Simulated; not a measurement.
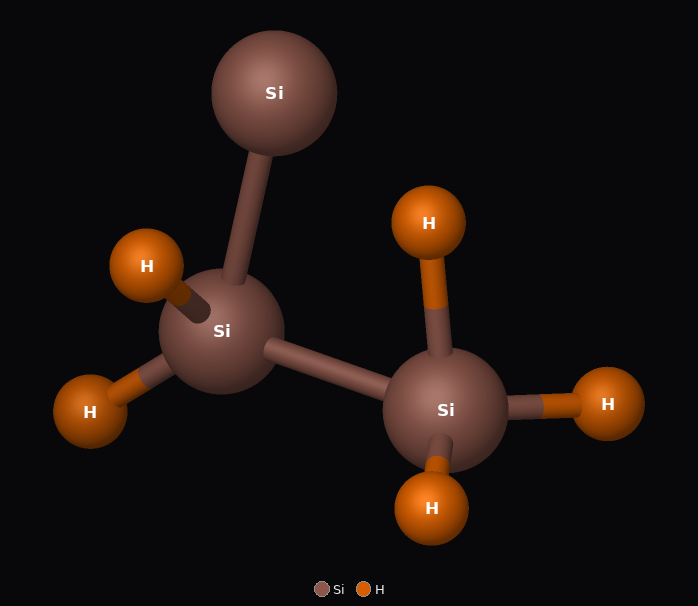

State: charge +1, singlet. Computed geometry: PBE0-D4/def2-TZVP optimisation. No frequency run is at hand to confirm it as a minimum. Properties computed with RKS r2SCAN-D4/def2-TZVPP.

What does the calculation give?

The species is Si3H5(+).
- dispersion correction: −3.8 kJ/mol

Timing: the r2SCAN-D4/def2-TZVPP run behind this (8 atoms in its input) took 5 s of wall time on 2 threads of Arm Neoverse V1. The host was shared, so the time is rough. The program was a development build.
